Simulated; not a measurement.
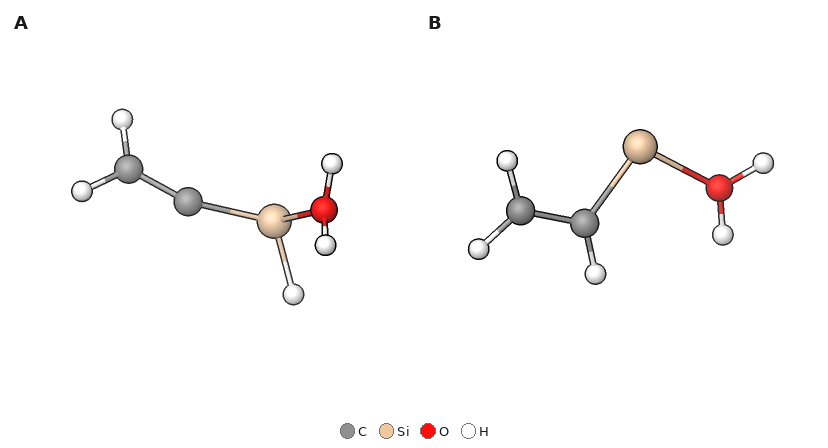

2 stationary structures of one formula. State: charge +1, singlet. Geometries: PBE0-D4/def2-TZVP. Electronic energies: PBE-D4/def2-TZVPP, without zero-point energy. No frequency run is at hand to confirm each as a minimum. Each is one conformer, not always the lowest.

> Which structure is the most stable?

B is lowest; A lies 27.4 kcal/mol above it.

Give E(B) − E(A) in kcal/mol at these levels too: r2SCAN-D4/def2-TZVPP; PBE0-D4/def2-TZVPP; PBE-D4/def2-TZVPP; PBE0-D4/def2-TZVP; B3LYP-D4/def2-TZVPP; RHF-CCSD(T) (frozen core)/def2-TZVPP; ωB97M-V/def2-TZVPP.

```csv
level,E(B) − E(A) (kcal/mol)
r2SCAN-D4/def2-TZVPP,−25.7
PBE0-D4/def2-TZVPP,−31.3
PBE-D4/def2-TZVPP,−27.4
PBE0-D4/def2-TZVP,−31.2
B3LYP-D4/def2-TZVPP,−30.3
RHF-CCSD(T) (frozen core)/def2-TZVPP,−30.2
ωB97M-V/def2-TZVPP,−35.4
```

Cost: 14 timed runs behind this (inputs of 9 atoms) took 3.1 s to 2.9 min of wall time each (median 5.1 s), on 2 threads of Intel Xeon Platinum 8259CL. The hosts were shared, so the times are rough. The program was a development build.
